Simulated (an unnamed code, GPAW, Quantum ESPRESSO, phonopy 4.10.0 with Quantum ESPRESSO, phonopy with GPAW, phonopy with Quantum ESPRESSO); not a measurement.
**KBe3 (Pm-3m): what a setting does to phonons from forces**

Wanted: convergence of finite-displacement phonons of KBe3 (Pm-3m).

Calculated with Quantum ESPRESSO 7.5; DFT LDA, scalar-relativistic, plane waves, JTH PAW pseudopotentials (first level).

The structure was built from a prototype and need not be the compound's stable phase.

### 1. Starting point

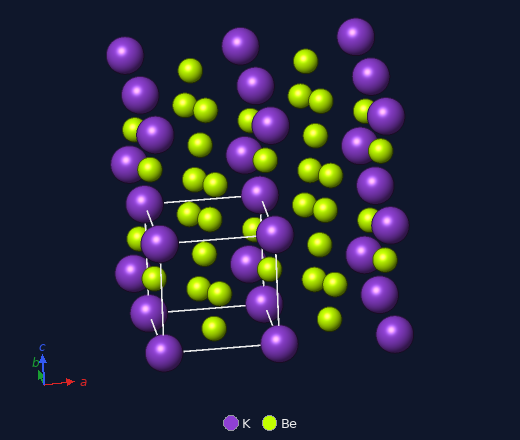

The starting structure, seen slightly off an axis (potassium purple, beryllium green). 2×2×2 cells are drawn. Some periodic images of atoms are drawn too.

As a file:

```cif
data_structure
_symmetry_space_group_name_H-M 'Pm-3m'
_symmetry_Int_Tables_number 221
_cell_length_a 4.5170
_cell_length_b 4.5170
_cell_length_c 4.5170
_cell_angle_alpha 90.000
_cell_angle_beta 90.000
_cell_angle_gamma 90.000
_cell_volume 92.16
loop_
_atom_site_label
_atom_site_type_symbol
_atom_site_symmetry_multiplicity
_atom_site_Wyckoff_symbol
_atom_site_fract_x
_atom_site_fract_y
_atom_site_fract_z
_atom_site_occupancy
K1 K 1 a 0.00000 0.00000 0.00000 1
Be1 Be 3 c 0.00000 0.50000 0.50000 1
```

### 2. A probe with smearing

A cheap run with smearing and empty bands tells whether the crystal has a gap, which sets the smearing width and the k meshes later on.

This step: DFT PBEsol, scalar-relativistic, plane waves, PAW; PAW set soft_1 (unnamed code).

Input file input.yaml:

```yaml
crystal:
  lattice:
    - [4.51697294, 0.0, 0.0]
    - [0.0, 4.51697294, 0.0]
    - [0.0, 0.0, 4.51697294]
  atoms:
    - { symbol: K, position: [0.0, 0.0, 0.0] }
    - { symbol: Be, position: [0.0, 0.5, 0.5] }
    - { symbol: Be, position: [0.5, 0.0, 0.5] }
    - { symbol: Be, position: [0.5, 0.5, 0.0] }
kpoints:
  mp_grid: { grid: [4, 4, 4] }
hamiltonian:
  xc: pbesol
  pseudopotentials: { kind: paw, paw: { folder: soft_1 }, xc_functional: pbe }
scf:
  occupations: { method: gaussian, width: 0.1 }
output:
  forces: true
  stress: true
  eigenvalues: true
```

Run with:

```bash
> dft run input.yaml --threads 2 --pin off --max-ram 5120MiB --backend cpu --events-out ev --progress --plain --runs-dir out
```

Numbers of over 12 decimals in the logs are rounded to 6 here.

The program printed:

```text
Engine: dft, aarch64-unknown-linux-gnu
Pseudopotentials: kind: paw
Pseudopotential: K, paw, valence charge 9, recommended cutoff 420 eV (normal), soft_1/K.paw
Pseudopotential: Be, paw, valence charge 2, recommended cutoff 420 eV (normal), soft_1/Be.paw
Functional definition: PBEsol
  exchange = pbesol_x
  correlation = pbesol_c
Crystal: 4 atoms, lattice volume = 92.160 Å³
Basis set: ecut = 420 eV, 1791 PW (Γ), exchange–correlation on 64×64×64 points (8 copies of the dense FFT grid, shifted against one another)
Bands: 12, of which v1, the nominal top of the filled ones, is band 8 counted from 1 (7 counted from 0)
Symmetry: 48 space group operations
Space group: Pm-3m (ITA 221), of the structure as read, at distance tolerance 4.5e-5 Å
k-points: 10 of 64
Non-local potential: K, projectors of the file, l = 0: 3, l = 1: 2, l = 2: 2
Non-local potential: Be, projectors of the file, l = 0: 2, l = 1: 2, l = 2: 1
[...]
E_smearing   = -0.019098  (= −TS)
  E_closure    = 0.000000  (closes the sum)
  Σ components = -1780.561165   (vs F -1780.561165, Δ=0.00e0)
--- Forces (eV/Å), atoms counted from 1 ---
  atom   1  K      0.00000000     0.00000000    -0.00000000
  atom   2  Be     0.00000000    -0.00000000    -0.00000000
  atom   3  Be     0.00000000    -0.00000000    -0.00000000
  atom   4  Be    -0.00000000    -0.00000000     0.00000000
  max |Σ_I F_I| component: 5.88e-31 eV/Å
--- Stress (GPa, compression-positive) ---
       -5.653995      -0.000000       0.000000
        0.000000      -5.653995      -0.000000
        0.000000      -0.000000      -5.653995
  P = ⅓ Tr σ = -5.6540 GPa (-56.540 kbar)
--- Band table (eV; the first three rows and the last of 10) ---
  k-point 0: bands = [... 4 lower, -2.7234, 3.0714, 3.0714, 3.0931, 3.0931, 3.0931, 7.0576, 7.0576]
  k-point 1: bands = [... 4 lower, -2.2742, 0.9138, 3.2643, 3.2643, 3.3990, 5.0192, 5.8798, 6.0740]
  k-point 2: bands = [... 4 lower, -1.2378, -0.7379, 3.4889, 3.4889, 4.2634, 4.4846, 5.4127, 5.4127]
  k-point 9: bands = [... 4 lower, 1.1818, 1.1818, 1.1818, 1.2113, 2.5520, 2.5520, 2.5520, 8.0160]
[key lines of the parts left out:]
SCF converged after 7 iterations
Free energy (F): -1780.561165 eV
Fermi energy:    2.969376 eV
```

Elapsed: 0.7 s, on 2 threads of Arm Neoverse V1, shared host; peak memory 0.28 GiB.

Worked out from the results:

```
pressure          : -5.654 GPa
volume per atom   : 23.04 Å³
gap on the k-mesh : 0 eV
```

No gap opens on this mesh, so smearing is kept; the start stands at -5.7 GPa.

### 3. The level's own cell, Quantum ESPRESSO LDA

A level has its own equilibrium cell, which is sought here; levels that aren't relaxed below take the first one's cell. Plane waves with JTH PAW potentials: the basis doesn't move with the atoms and converges with the cutoff.

This step: DFT LDA, scalar-relativistic, plane waves, JTH PAW pseudopotentials (Quantum ESPRESSO 7.5).

Input file relax.py:

```python
import os
import numpy as np
from ase.io import read, write
from ase.calculators.espresso import Espresso, EspressoProfile
from ase.constraints import FixSymmetry
from ase.optimize import BFGS
from ase.filters import FrechetCellFilter

def calculator(label):
    return Espresso(profile=EspressoProfile(command='mpirun -n 2 pw.x -nk 2', pseudo_dir=os.path.abspath('pseudo')), directory=label,
                    pseudopotentials={'K': 'K.upf', 'Be': 'Be.upf'}, kpts=(10, 10, 10),
                    input_data=dict(ecutwfc=68.0, ecutrho=340.0, occupations='smearing', smearing='fd', degauss=0.00735, conv_thr=1e-10,
                                    mixing_beta=0.7, electron_maxstep=200, tprnfor=True, tstress=True))

atoms = read('POSCAR')
atoms.set_constraint(FixSymmetry(atoms, symprec=1e-3))
atoms.calc = calculator('relax')
opt = BFGS(FrechetCellFilter(atoms), trajectory='relax.traj')
if not opt.run(fmax=0.002, steps=80):
    raise RuntimeError('relaxation not converged')
print('cell', atoms.cell.cellpar().round(4), 'volume per atom', round(atoms.get_volume() / len(atoms), 4))
```

Input file POSCAR:

```
K  Be
 1.0000000000000000
     4.5169729399999996    0.0000000000000000    0.0000000000000000
     0.0000000000000000    4.5169729399999996    0.0000000000000000
     0.0000000000000000    0.0000000000000000    4.5169729399999996
 K   Be 
   1   3
Direct
  0.0000000000000000  0.0000000000000000  0.0000000000000000
  0.0000000000000000  0.5000000000000000  0.5000000000000000
  0.5000000000000000  0.0000000000000000  0.5000000000000000
  0.5000000000000000  0.5000000000000000  0.0000000000000000
```

Run with:

```bash
> python relax.py
```

The program printed:

```text
[clock times left out]
Step          Energy          fmax
BFGS:    0    -2680.389283        0.890662
BFGS:    1    -2680.422618        0.869987
BFGS:    2    -2680.824323        0.454513
BFGS:    3    -2680.925080        0.133542
BFGS:    4    -2680.934001        0.015161
BFGS:    5    -2680.934008        0.000448
cell [ 4.1159  4.1159  4.1159 90.     90.     90.    ] volume per atom 17.4315
```

Relaxation path:

| step | energy less that of the first step (eV) | volume (Å³) |
| --- | --- | --- |
| 1 | 0.0000 | 92.16 |
| 2 | -0.0333 | 91.28 |
| 3 | -0.4350 | 78.57 |
| 4 | -0.5358 | 67.63 |
| 5 | -0.5447 | 69.97 |
| 6 | -0.5447 | 69.73 |

```csv
"conventional cell, symmetrised",before,after,change
a (Å),4.517,4.116,-8.9 %
b (Å),4.517,4.116,-8.9 %
c (Å),4.517,4.116,-8.9 %
volume (Å³/atom),23.04,17.43,-24.3 %
```

Final coordinates:

```xyz
4
Lattice="4.1159 0.0000 0.0000 0.0000 4.1159 0.0000 0.0000 0.0000 4.1159" Properties=species:S:1:pos:R:3 pbc="T T T"
K     0.0000    0.0000    0.0000
Be    0.0000    2.0580    2.0580
Be    2.0580    0.0000    2.0580
Be    2.0580    2.0580    0.0000
```

Worked out from the results:

| Item | Value |
| --- | --- |
| volume per atom | 17.43 Å³ |

The cutoff is raised for this step, since the stress converges more slowly than the forces and a low one would shrink the cell.

### 4. Forces on displaced atoms, Quantum ESPRESSO LDA (own cell)

At the zone centre all cells move alike, so single atoms of the unit cell are moved, by 0.02 Å along the few directions that symmetry leaves unlike. A plane-wave run of another program serves as the yardstick of the series.

Input file forces.py:

```python
import os
import numpy as np
from ase.io import read, write
from ase.calculators.espresso import Espresso, EspressoProfile
from glob import glob

def calculator(label):
    return Espresso(profile=EspressoProfile(command='mpirun -n 2 pw.x -nk 2', pseudo_dir=os.path.abspath('pseudo')), directory=label,
                    pseudopotentials={'K': 'K.upf', 'Be': 'Be.upf'}, kpts=(10, 10, 10),
                    input_data=dict(ecutwfc=50.0, ecutrho=250.0, occupations='smearing', smearing='fd', degauss=0.00735, conv_thr=1e-10,
                                    mixing_beta=0.7, electron_maxstep=200, tprnfor=True, tstress=False))

forces = []
for name in sorted(glob('POSCAR-*')):
    atoms = read(name, format='vasp')
    atoms.calc = calculator(name.replace('POSCAR', 'disp'))
    forces.append(atoms.get_forces())
    print(name, 'energy', round(atoms.get_potential_energy(), 6), 'eV  largest force', round(float(abs(forces[-1]).max()), 5), 'eV/A', flush=True)
np.save('forces.npy', np.array(forces))
```

Input file POSCAR:

```
K  Be
 1.0000000000000000
     4.1159019999999984    0.0000000000000000    0.0000000000000000
     0.0000000000000000    4.1159019999999984    0.0000000000000000
     0.0000000000000000    0.0000000000000000    4.1159019999999984
 K   Be 
   1   3
Direct
  0.0000000000000000  0.0000000000000000  0.0000000000000000
  0.0000000000000000  0.5000000000000000  0.5000000000000000
  0.5000000000000000  0.0000000000000000  0.5000000000000000
  0.5000000000000000  0.5000000000000000  0.0000000000000000
```

Input file displace.py:

```python
import phonopy
from phonopy.interface.calculator import read_crystal_structure, write_supercells_with_displacements

cell, info = read_crystal_structure('POSCAR', interface_mode='vasp')
ph = phonopy.Phonopy(cell, supercell_matrix=[1, 1, 1], primitive_matrix='P')
ph.generate_displacements(distance=0.02)
write_supercells_with_displacements('vasp', ph.supercell, ph.supercells_with_displacements)
ph.save('phonopy_disp.yaml')
print(len(ph.supercells_with_displacements), 'displaced supercells of', len(ph.supercell), 'atoms')
```

Run with:

```bash
> python displace.py
> python forces.py
```

The program printed:

```text
POSCAR-001 energy -2680.896387 eV  largest force 0.10705 eV/A
POSCAR-002 energy -2680.897532 eV  largest force 0.04326 eV/A
```

The largest force components lie between 0.043 and 0.11 eV/Å. The forces are taken at 50 Ry, well under the cutoff of the relaxation, so they carry a larger basis error.

### 5. Force constants by phonopy, Quantum ESPRESSO LDA (own cell)

Forces over shifts give the constants, symmetry fills in the rest, and the drift of the forces is removed so that the acoustic modes vanish at Γ.

Input file phonons.py:

```python
import numpy as np
import phonopy

ph = phonopy.load('phonopy_disp.yaml', produce_fc=False, is_nac=False)
f = np.load('forces.npy')
ph.forces = f - f.mean(axis=1, keepdims=True)
ph.produce_force_constants()
ph.symmetrize_force_constants()
ph.run_qpoints([[0, 0, 0]])
print('THz', np.round(ph.qpoints.frequencies[0], 3))
ph.set_irreps([0, 0, 0], degeneracy_tolerance=0.05)
ph.show_irreps()
```

Run with:

```bash
> python phonons.py
```

The program printed:

```text
THz [-10.1   -10.1   -10.1     0.      0.      0.      8.701   8.701   8.701
  10.135  10.135  10.135]

-------------------------------
  Irreducible representations
-------------------------------
q-point: [0. 0. 0.]
Point group: m-3m
Point group at q-point: m-3m

Original rotation matrices:

     1         2         3         4         5         6
 --------  --------  --------  --------  --------  --------
  1  0  0  -1  0  0   0 -1  0   0  1  0  -1  0  0   1  0  0
  0  1  0   0 -1  0   1  0  0  -1  0  0   0 -1  0   0  1  0
  0  0  1   0  0 -1   0  0  1   0  0 -1   0  0  1   0  0 -1

     7         8         9        10        11        12
 --------  --------  --------  --------  --------  --------
  0  1  0   0 -1  0   1  0  0  -1  0  0   0 -1  0   0  1  0
 -1  0  0   1  0  0   0 -1  0   0  1  0  -1  0  0   1  0  0
  0  0  1   0  0 -1   0  0 -1   0  0  1   0  0 -1   0  0  1

    13        14        15        16        17        18
 --------  --------  --------  --------  --------  --------
 -1  0  0   1  0  0   0  1  0   0 -1  0   0  0  1   0  0 -1
  0  1  0   0 -1  0   1  0  0  -1  0  0   1  0  0  -1  0  0
  0  0 -1   0  0  1   0  0 -1   0  0  1   0  1  0   0 -1  0

    19        20        21        22        23        24
 --------  --------  --------  --------  --------  --------
  0  0  1   0  0 -1   0  0  1   0  0 -1   0  0  1   0  0 -1
  0 -1  0   0  1  0  -1  0  0   1  0  0   0  1  0   0 -1  0
  1  0  0  -1  0  0   0 -1  0   0  1  0  -1  0  0   1  0  0

    25        26        27        28        29        30
 --------  --------  --------  --------  --------  --------
  0  0 -1   0  0  1   0  0 -1   0  0  1   0  0 -1   0  0  1
  1  0  0  -1  0  0   0 -1  0   0  1  0  -1  0  0   1  0  0
  0 -1  0   0  1  0  -1  0  0   1  0  0   0  1  0   0 -1  0

    31        32        33        34        35        36
 --------  --------  --------  --------  --------  --------
  0  0 -1   0  0  1   0  1  0   0 -1  0   1  0  0  -1  0  0
[...]
37        38        39        40        41        42
 --------  --------  --------  --------  --------  --------
[...]
43        44        45        46        47        48
 --------  --------  --------  --------  --------  --------
[...]
Transformation matrix:

 1.000  0.000  0.000
 0.000  1.000  0.000
 0.000  0.000  1.000

Rotation matrices after transformation matrix:

     E         i        C4        S4       C4^2       sgh
 --------  --------  --------  --------  --------  --------
[...]
C4        S4       C4^2       sgh       C2        sgd
 --------  --------  --------  --------  --------  --------
[...]
C4^2       sgh       C2        sgd       C3        S6
 --------  --------  --------  --------  --------  --------
[...]
C2        sgd       C3        S6        C4        S4
 --------  --------  --------  --------  --------  --------
[...]
C3        S6        C2        sgd       C3        S6
 --------  --------  --------  --------  --------  --------
[...]
C4        S4        C3        S6        C4        S4
 --------  --------  --------  --------  --------  --------
[...]
0  1  0   0 -1  0   0  0  1   0  0 -1   0  0  1   0  0 -1
  1  0  0  -1  0  0   1  0  0  -1  0  0   0 -1  0   0  1  0

    C3        S6        C2        sgd       C3        S6
 --------  --------  --------  --------  --------  --------
  0 -1  0   0  1  0  -1  0  0   1  0  0   0 -1  0   0  1  0
  0  0  1   0  0 -1   0  0  1   0  0 -1   0  0 -1   0  0  1
 -1  0  0   1  0  0   0  1  0   0 -1  0   1  0  0  -1  0  0

    C2        sgd       C3        S6        C4        S4
 --------  --------  --------  --------  --------  --------
 -1  0  0   1  0  0   0  1  0   0 -1  0   1  0  0  -1  0  0
  0  0 -1   0  0  1   0  0 -1   0  0  1   0  0 -1   0  0  1
  0 -1  0   0  1  0  -1  0  0   1  0  0   0  1  0   0 -1  0

Character table:

  1 ( -10.100): T1u
    ( 3,   0.0) ( 3, 180.0) ( 1,   0.0) ( 1, 180.0) ( 1, 180.0) ( 1,   0.0)
    ( 1,   0.0) ( 1, 180.0) ( 1, 180.0) ( 1,   0.0) ( 1, 180.0) ( 1,   0.0)
    ( 1, 180.0) ( 1,   0.0) ( 1, 180.0) ( 1,   0.0) ( 0,   0.0) ( 0,   0.0)
    ( 1, 180.0) ( 1,   0.0) ( 0,   0.0) ( 0,   0.0) ( 1,   0.0) ( 1, 180.0)
    ( 0,   0.0) ( 0,   0.0) ( 1, 180.0) ( 1,   0.0) ( 0,   0.0) ( 0,   0.0)
    ( 1,   0.0) ( 1, 180.0) ( 0,   0.0) ( 0,   0.0) ( 1,   0.0) ( 1, 180.0)
    ( 0,   0.0) ( 0,   0.0) ( 1, 180.0) ( 1,   0.0) ( 0,   0.0) ( 0,   0.0)
    ( 1, 180.0) ( 1,   0.0) ( 0,   0.0) ( 0,   0.0) ( 1,   0.0) ( 1, 180.0)

  4 (  -0.000): T1u
    ( 3,   0.0) ( 3, 180.0) ( 1,   0.0) ( 1, 180.0) ( 1, 180.0) ( 1,   0.0)
    ( 1,   0.0) ( 1, 180.0) ( 1, 180.0) ( 1,   0.0) ( 1, 180.0) ( 1,   0.0)
    ( 1, 180.0) ( 1,   0.0) ( 1, 180.0) ( 1,   0.0) ( 0,   0.0) ( 0,   0.0)
    ( 1, 180.0) ( 1,   0.0) ( 0,   0.0) ( 0,   0.0) ( 1,   0.0) ( 1, 180.0)
    ( 0,   0.0) ( 0,   0.0) ( 1, 180.0) ( 1,   0.0) ( 0,   0.0) ( 0,   0.0)
    ( 1,   0.0) ( 1, 180.0) ( 0,   0.0) ( 0,   0.0) ( 1,   0.0) ( 1, 180.0)
    ( 0,   0.0) ( 0,   0.0) ( 1, 180.0) ( 1,   0.0) ( 0,   0.0) ( 0,   0.0)
    ( 1, 180.0) ( 1,   0.0) ( 0,   0.0) ( 0,   0.0) ( 1,   0.0) ( 1, 180.0)

  7 (   8.701): T2u
[...]
10 (  10.135): T1u
    ( 3,   0.0) ( 3, 180.0) ( 1,   0.0) ( 1, 180.0) ( 1, 180.0) ( 1,   0.0)
    ( 1,   0.0) ( 1, 180.0) ( 1, 180.0) ( 1,   0.0) ( 1, 180.0) ( 1,   0.0)
    ( 1, 180.0) ( 1,   0.0) ( 1, 180.0) ( 1,   0.0) ( 0,   0.0) ( 0,   0.0)
    ( 1, 180.0) ( 1,   0.0) ( 0,   0.0) ( 0,   0.0) ( 1,   0.0) ( 1, 180.0)
    ( 0,   0.0) ( 0,   0.0) ( 1, 180.0) ( 1,   0.0) ( 0,   0.0) ( 0,   0.0)
    ( 1,   0.0) ( 1, 180.0) ( 0,   0.0) ( 0,   0.0) ( 1,   0.0) ( 1, 180.0)
    ( 0,   0.0) ( 0,   0.0) ( 1, 180.0) ( 1,   0.0) ( 0,   0.0) ( 0,   0.0)
    ( 1, 180.0) ( 1,   0.0) ( 0,   0.0) ( 0,   0.0) ( 1,   0.0) ( 1, 180.0)
```

Worked out from the results:

```
highest optical zone-centre mode (no LO-TO term) : 338.1 cm⁻¹
lowest optical zone-centre mode                  : -336.9 cm⁻¹
```

No LO-TO term; unit eigenvectors of the mass-weighted matrix. The modes at Γ (shares of kinetic energy by element, %) (negative means imaginary):

```
mode  frequency (cm⁻¹)  symmetry  K %  Be %
   1            -336.9       T1u    4    96
   2            -336.9       T1u    4    96
   3            -336.9       T1u    4    96
   4               0.0       T1u   59    41
   5               0.0       T1u   59    41
   6               0.0       T1u   59    41
   7             290.2       T2u    0   100
   8             290.2       T2u    0   100
   9             290.2       T2u    0   100
  10             338.1       T1u   37    63
  11             338.1       T1u   37    63
  12             338.1       T1u   37    63
```

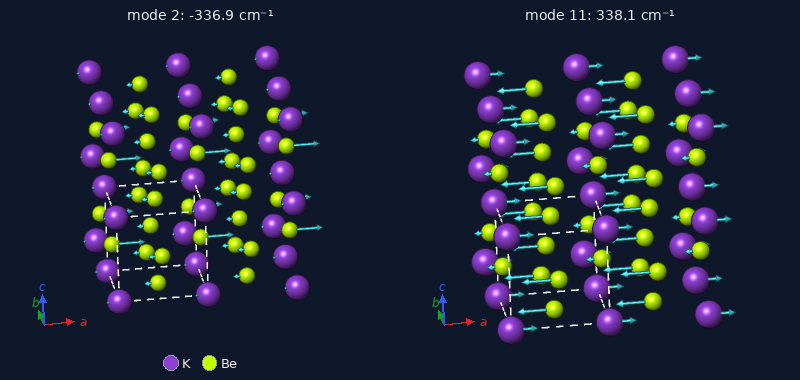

Displacement patterns of modes 2 and 11 at Γ; arrows are exaggerated. 2×2×2 cells are drawn. Some periodic images of atoms are drawn too.

The lowest optical mode at Γ is imaginary, 337i cm⁻¹.

### 6. Forces on displaced atoms, cutoff 800 eV

The cutoff sets the plane-wave basis or, with atomic orbitals, the real-space grid on which the energy ripples as atoms move; second derivatives magnify both errors, so it is scanned. Plane waves don't move with the atoms and converge with the cutoff; the PAW setups add fixed atomic parts.

This step: DFT LDA, scalar-relativistic, plane waves, GPAW PAW setups (GPAW 26.7.0).

Input file forces.py:

```python
import os
import numpy as np
from ase.io import read, write
from gpaw import GPAW, PW, FermiDirac
from glob import glob
from ase.parallel import parprint, world

def calculator(label):
    return GPAW(mode=PW(800), xc='LDA', kpts={'size': (10, 10, 10), 'gamma': True}, occupations=FermiDirac(0.1),
                convergence={'forces': 1e-4, 'density': 1e-7}, maxiter=200, txt=label + '.txt')

forces = []
for name in sorted(glob('POSCAR-*')):
    atoms = read(name, format='vasp')
    atoms.calc = calculator(name.replace('POSCAR', 'disp'))
    forces.append(atoms.get_forces())
    parprint(name, 'energy', round(atoms.get_potential_energy(), 6), 'eV  largest force', round(float(abs(forces[-1]).max()), 5), 'eV/A', flush=True)
if world.rank == 0:
    np.save('forces.npy', np.array(forces))
```

POSCAR is that of step 4.

displace.py is that of step 4.

Run with:

```bash
> python displace.py
> mpirun -n 2 gpaw python forces.py
```

The program printed:

```text
POSCAR-001 energy -7.769846 eV  largest force 0.107 eV/A
POSCAR-002 energy -7.770989 eV  largest force 0.04283 eV/A
```

The largest force components lie between 0.043 and 0.11 eV/Å.

(Continued in part 2 of 3.)

[Host names and launcher messages were left out of these logs when they were recorded.]

[Logs are printed without paths, hosts, clocks, repeated set-up lines and the standing remarks that a program may print on its own settings, such as how far it seeks lower states.]

[Hosts, paths, dates, database ids (printed as entryN), source tags and the programs' standing remarks are cut or masked in the printed files.]
